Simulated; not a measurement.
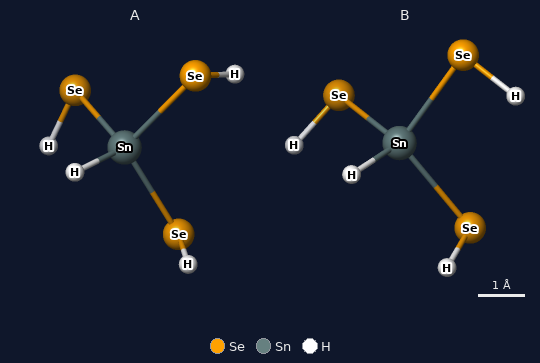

Two geometries of SnH$_{4}$Se$_{3}$, drawn at one scale. One is the start of a relaxation, the other its converged end. Style: ball-and-stick. Shown at a tilt.

Level of theory: RKS PBE0-D4/def2-TZVP. (force threshold 0.005 eV/Å; at most 150 steps)

### Which of the two is the end point?

Structure A is the relaxed one. The start comes from PBE-D4/def2-SVP. After 26 accepted moves (36 points after the start) the energy has fallen by 0.072 eV. The largest force component goes from 0.5 to 0.0027 eV/Å. The line search rejected the trial steps at points 1, 3, 8, 10, 11, 17, 21, 24 and more of the run, counted from 0. An H atom moves most after the best rigid fit: 0.99 Å. Largest moves by element: H 0.99 Å, Se 0.68 Å, Sn 0.26 Å. Among the contacts that change: Se–Sn 2.575 → 2.527 Å, H–Sn 1.735 → 1.707 Å, H–Se 1.487 → 1.471 Å. Bond angles that change, for instance: Se–Sn–Se 113.2° → 105.3°, Se–Sn–H 114.3° → 106.7°, Se–Sn–H 106.7° → 111.2°. Among other motions, groups turn about Se–Sn by about 70°, Se–Sn by about 35°, Se–Sn by about 30°.

The PBE0-D4/def2-TZVP relaxation behind this (8 atoms in its input) took 4.7 min on 4 threads of Arm Neoverse V2. The command was `dft run in.yaml --threads 4 --pin off --events-out ev --progress --plain --max-ram 11315MiB`. The host was shared with other jobs. The program was a development build.
